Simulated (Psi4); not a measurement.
# Single-point calculation, with input and output: AuF

- system: AuF, SMILES [F][Au]
- method: HF/def2-TZVPP, RHF, core potentials def2 (Psi4 1.11)

The geometry comes from this level: PBE0-D4/def2-TZVP.

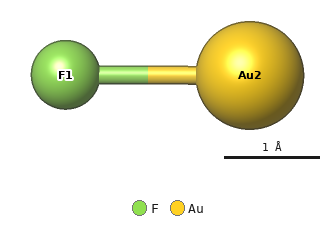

*The structure (ball-and-stick view, seen at a tilt; atoms are numbered from 1 in the order of the input). Sticks mark near contacts.*

Bond lengths as drawn: Au–F 1.94 Å.

### The input (auf.in)
```
memory 1600 mb

molecule m {
  0 1
  F      0.839700    -0.327100     0.415300
  Au    -0.810300     0.267000    -0.411300
  symmetry c1
}

set globals {
  basis def2-TZVPP
  scf_type df
}

e_tot, wfn = energy("scf", return_wfn=True)
print_variables()
```

Run as:
```bash
psi4 -i auf.in -o auf.out -n 1
```

### What the program printed
```
Psi4 1.11 release

   => Loading Basis Set <=

    Name: DEF2-TZVPP
    Role: ORBITAL
    Keyword: BASIS

    !!!  WARNING: ECP capability is in beta. Please check occupations closely.  !!!

         ---------------------------------------------------------
                                   SCF
                              RHF Reference
                        1 Threads,   1525 MiB Core
         ---------------------------------------------------------

  ==> Geometry <==

    Molecular point group: c1
    Full point group: C_inf_v

    Geometry (in Angstrom), charge = 0, multiplicity = 1:

       Center              X                  Y                   Z               Mass
    ------------   -----------------  -----------------  -----------------  -----------------
         F           -0.000000000000     0.000000000000     1.768191614063    18.998403162730
         AU           0.000000000000    -0.000000000000    -0.170550857231   196.966568790000

  Running in c1 symmetry.

  Rotational constants: A = ************  B =      0.25884  C =      0.25884 [cm^-1]
  Rotational constants: A = ************  B =   7759.80216  C =   7759.80216 [MHz]
  Nuclear repulsion =   46.674225362259456

  Charge       = 0
  Multiplicity = 1
  Electrons    = 28
  Nalpha       = 14
  Nbeta        = 14

  ==> Algorithm <==

  SCF Algorithm Type is DF.
  DIIS enabled.
  MOM disabled.
  Fractional occupation disabled.
  Guess Type is SAD.
  Energy threshold   = 1.00e-06
  Density threshold  = 1.00e-06
  Integral threshold = 1.00e-12

  ==> Primary Basis <==

  Basis Set: DEF2-TZVPP
    Blend: DEF2-TZVPP
    Number of shells: 27
    Number of basis functions: 87
    Number of Cartesian functions: 107
    Spherical Harmonics?: true
    Max angular momentum: 4

  Core potential: DEF2-TZVPP
    Number of shells: 4
    Number of ECP primitives: 14
    Number of ECP core electrons: 60
    Max angular momentum: 3

   => Loading Basis Set <=

    Name: (DEF2-TZVPP AUX)
    Role: JKFIT
    Keyword: DF_BASIS_SCF

  ==> Integral Setup <==

  DFHelper Memory: AOs need 0.021 GiB; user supplied 1.118 GiB.
  SCF_SUBTYPE=INCORE selected. In-core MEM_DF algorithm will be used.
  Using in-core AOs.

  ==> MemDFJK: Density-Fitted J/K Matrices <==

    J tasked:                   Yes
    K tasked:                   Yes
    wK tasked:                   No
    Memory [MiB]:              1144
    Algorithm:                 Core
    Schwarz Cutoff:           1E-12
    Mask sparsity (%):       0.2378
    Fitting Condition:        1E-10

   => Auxiliary Basis Set <=

  Basis Set: (DEF2-TZVPP AUX)
    Blend: DEF2-UNIVERSAL-JKFIT
    Number of shells: 76
    Number of basis functions: 324
    Number of Cartesian functions: 458
    Spherical Harmonics?: true
    Max angular momentum: 6

  Minimum eigenvalue in the overlap matrix is 1.3099985956E-02.
  Reciprocal condition number of the overlap matrix is 3.4768899677E-03.
    Using symmetric orthogonalization.

  ==> Pre-Iterations <==

  SCF Guess: Superposition of Atomic Densities via on-the-fly atomic UHF (no occupation information).

   -------------------------
    Irrep   Nso     Nmo
   -------------------------
     A         87      87
   -------------------------
    Total      87      87
   -------------------------

  ==> Iterations <==

                           Total Energy        Delta E     RMS |[F,P]|

   @DF-RHF iter SAD:  -233.50155590903324   -2.33502e+02   0.00000e+00
   @DF-RHF iter   1:  -234.11451693662804   -6.12961e-01   6.02505e-03 ADIIS/DIIS
   @DF-RHF iter   2:  -234.16547108602123   -5.09541e-02   5.58158e-03 ADIIS/DIIS
   @DF-RHF iter   3:  -234.23210470038987   -6.66336e-02   5.25447e-04 ADIIS/DIIS
   @DF-RHF iter   4:  -234.23567383953434   -3.56914e-03   3.19879e-04 ADIIS/DIIS
   @DF-RHF iter   5:  -234.23761373820179   -1.93990e-03   1.93851e-04 ADIIS/DIIS
   @DF-RHF iter   6:  -234.23853511283272   -9.21375e-04   5.89753e-05 DIIS
   @DF-RHF iter   7:  -234.23866370852042   -1.28596e-04   1.89895e-05 DIIS
   @DF-RHF iter   8:  -234.23867129496867   -7.58645e-06   5.03662e-06 DIIS
   @DF-RHF iter   9:  -234.23867160135180   -3.06383e-07   1.20966e-06 DIIS
   @DF-RHF iter  10:  -234.23867162103775   -1.96860e-08   3.73985e-07 DIIS
  Energy and wave function converged.

  ==> Post-Iterations <==

    Orbital Energies [Eh]
    ---------------------

    Doubly Occupied:

       1A    -26.174244     2A     -4.741222     3A     -2.784247
       4A     -2.776680     5A     -2.776679     6A     -1.434850
       7A     -0.593523     8A     -0.572223     9A     -0.572223
      10A     -0.498876    11A     -0.498876    12A     -0.464990
      13A     -0.464990    14A     -0.417640

    Virtual:

      15A     -0.023084    16A      0.071478    17A      0.071478
      18A      0.135832    19A      0.264386    20A      0.400292
      21A      0.401691    22A      0.401691    23A      0.425866
      24A      0.425866    25A      0.754269    26A      0.754270
      27A      0.754699    28A      0.865179    29A      0.913176
      30A      0.913176    31A      1.260712    32A      1.322095
      33A      1.322095    34A      1.334806    35A      1.334806
      36A      1.343596    37A      1.343597    38A      1.464168
      39A      1.705440    40A      1.705441    41A      1.736596
      42A      1.736596    43A      1.835356    44A      2.377190
      45A      2.377190    46A      2.410593    47A      2.577708
      48A      2.577708    49A      2.986884    50A      3.775803
      51A      3.775803    52A      3.825204    53A      3.998488
      54A      3.998488    55A      4.000539    56A      4.000539
      57A      4.106812    58A      4.106813    59A      4.129149
      60A      4.234123    61A      4.530978    62A      4.530978
      63A      4.536586    64A      4.536586    65A      4.544868
      66A      4.544868    67A      4.576024    68A      4.576025
      69A      5.120748    70A      7.507983    71A      7.507983
      72A      7.519866    73A      7.519866    74A      7.554258
      75A      7.554259    76A      7.607171    77A      8.996306
      78A      8.996306    79A      9.127925    80A      9.127925
      81A      9.443592    82A     24.229467    83A     24.229467
      84A     28.429392    85A     44.333446    86A     58.518165
      87A    205.286743

    Final Occupation by Irrep:
              A
    DOCC [    14 ]
    NA   [    14 ]
    NB   [    14 ]

  @DF-RHF Final Energy:  -234.23867162103775

   => Energetics <=

    Nuclear Repulsion Energy =             46.6742253622594561
    One-Electron Energy =                -472.2833791645864494
    Two-Electron Energy =                 191.3704821812892476
    Total Energy =                       -234.2386716210377529

Computation Completed

Properties will be evaluated at   0.000000,   0.000000,   0.000000 [a0]

Properties computed using the SCF density matrix

 Multipole Moments:

 ------------------------------------------------------------------------------------
     Multipole            Electronic (a.u.)      Nuclear  (a.u.)        Total (a.u.)
 ------------------------------------------------------------------------------------

 L = 1.  Multiply by 2.5417464519 to convert [e a0] to [Debye]
 Dipole X            :          0.0000002           -0.0000000            0.0000002
 Dipole Y            :          0.0000001            0.0000000            0.0000001
 Dipole Z            :        -26.1917491           23.9489872           -2.2427619
 Magnitude           :                                                    2.2427619

 ------------------------------------------------------------------------------------

	total time  =          1 seconds =       0.02 minutes

  Variable Map:
  ----------------------------------------------------------------------------
  "CURRENT ENERGY"           =>    -234.238671621038
  "CURRENT REFERENCE ENERGY" =>    -234.238671621038
  "DD SOLVATION ENERGY"      =>       0.000000000000
  "HF KINETIC ENERGY"        =>     145.530677028276
  "HF POTENTIAL ENERGY"      =>    -379.769348649313
  "HF TOTAL ENERGY"          =>    -234.238671621038
  "HF VIRIAL RATIO"          =>       2.609548422396
  "NUCLEAR REPULSION ENERGY" =>      46.674225362259
  "ONE-ELECTRON ENERGY"      =>    -472.283379164586
  "PCM POLARIZATION ENERGY"  =>       0.000000000000
  "PE ENERGY"                =>       0.000000000000
  "SCF ITERATION ENERGY"     =>    -234.238671621038
  "SCF ITERATIONS"           =>      10.000000000000
  "SCF TOTAL ENERGY"         =>    -234.238671621038
  "TWO-ELECTRON ENERGY"      =>     191.370482181289

  Array Variable Map:
  ----------------------------------------------------------------------------
  "CURRENT DIPOLE"           =>       0.000000171185 ... -2.242761914207 1 by 3
  "SCF DIPOLE"               =>       0.000000171185 ... -2.242761914207 1 by 3
  "SCF TOTAL ENERGIES"       =>    -233.501555909033 ... -234.238671621038 1 by 11

    Psi4 run time: 0:00:01.03
```

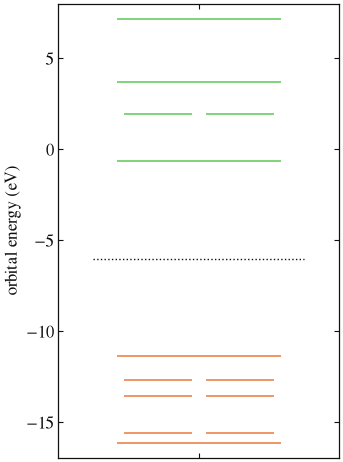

*Orbital energies near the frontier; the dotted line parts filled from empty levels, and levels within 0.02 eV of each other stand side by side.*

Highest filled −11.36 eV, lowest empty −0.63 eV, 10.73 eV apart.

### Results in brief

| quantity | value |
| --- | --- |
| outcome | converged |
| total energy | −234.238672 hartree |
| basis functions | 87 |
| HOMO | −11.36 eV |
| LUMO | −0.63 eV |
| dipole moment | 5.70 D |
| hardware | 1 thread of Intel Xeon (Sapphire Rapids), 16 GiB of memory available, shared host |
| wall time | 1.9 s |
| peak memory | 0.23 GiB |
